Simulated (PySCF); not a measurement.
## Frequency calculation of C₂H₂F₄O

The run: frequency calculation of C₂H₂F₄O, SMILES FC(F)OC(F)F. Method and program: B3LYP/pcSseg-1 displacements along normal modes, gas phase (PySCF 2.14.0).

The input sets isotopic masses.

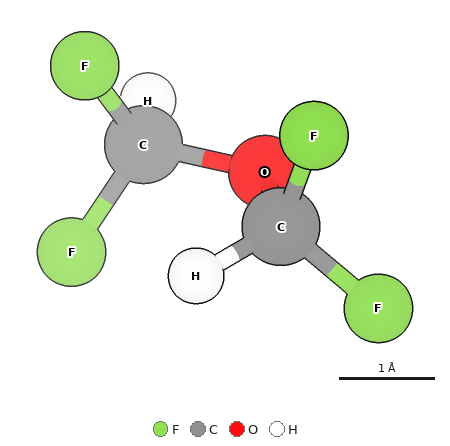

*The structure as given in the input (ball-and-stick view, seen at a tilt).*

Bond lengths as drawn: C–F 1.34 to 1.36 Å, C–H 1.09 Å and C–O 1.37 to 1.39 Å.

Input file:
```
{"job": {"xc": "B3LYP", "basis": "pcSseg-1", "grid": 2, "temperatures": [200, 500], "kind": "vib", "mass_numbers": [19, 12, 19, 16, 12, 19, 19, 2, 1]}, "charge": 0, "multiplicity": 1}
F     -2.077331     1.324412    -1.689962
C     -1.610734     0.453654    -0.769080
F     -0.365729     0.098318    -1.129703
O     -2.382467    -0.705318    -0.796989
C     -3.365525    -0.833238     0.149584
F     -4.241130     0.202896     0.097592
F     -2.835473    -0.823474     1.404771
H     -1.594903     0.934802     0.211464
H     -3.885323    -1.774986    -0.025498
```

The first line tells a small driver script what to run in PySCF; the rest is the geometry in Å.

Hardware: 1 CPU thread, shared host.

Launch command:
```bash
OMP_NUM_THREADS=1 python <driver script> task.json out
```

What the program printed:
```
mode    cm-1    km/mol   phi_rrr   E(+)/cm-1  E(-)/cm-1
  1     30.21     2.48      47.1      11.93       8.73
  2     85.31     1.30      10.6      16.15      15.70
  3    199.11     3.23     -28.9      34.96      36.94
  4    389.05     0.46     -14.6      69.35      70.69
  5    438.04     7.51       2.0      78.92      78.80
  6    523.92    10.25      17.3      95.06      93.65
  7    571.06     3.09       8.4     103.11     102.46
  8    628.77     3.46      42.0     114.77     111.66
  9    773.01    28.59      -6.8     138.93     139.35
 10    949.21   107.92    -162.0     165.20     176.83
 11    968.95    21.71       3.6     174.51     174.70
 12   1035.26     3.99     -91.6     183.12     189.67
 13   1079.83   214.28     -64.0     192.59     196.95
 14   1124.44   345.30     -29.3     201.31     203.51
 15   1174.56   440.16      20.1     212.36     210.73
 16   1200.04   357.34      79.2     219.16     213.30
 17   1225.16   128.25     224.7     229.04     212.84
 18   1364.28    32.40       6.1     247.24     246.14
 19   1417.23    28.18      42.7     257.59     254.05
 20   2313.24    27.98   -1231.1     375.29     463.64
 21   3166.59    18.60   -1969.0     505.05     646.25
```

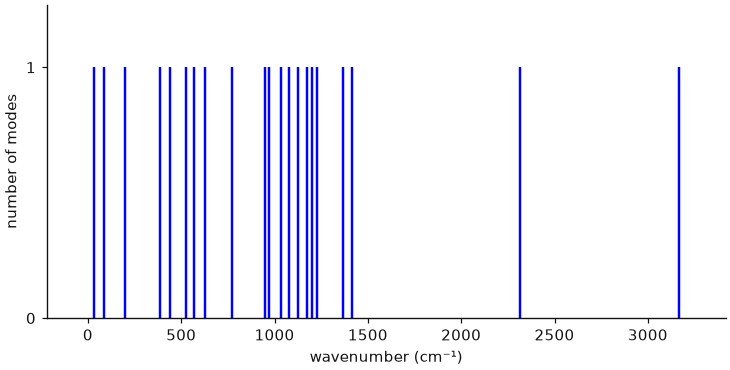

*Harmonic vibrational wavenumbers from the force constants; neighbouring modes closer than 14 cm⁻¹ are counted in one stick.*

21 modes from 30 to 3167 cm⁻¹, none imaginary.

Summary:

- outcome: converged
- wavenumbers, lowest and highest: 30 and 3167 cm⁻¹
- wall time: 6.9 min
- peak memory: 0.56 GiB

Hardware: one thread of Intel Xeon Platinum 8581C. The machine was shared with other jobs.
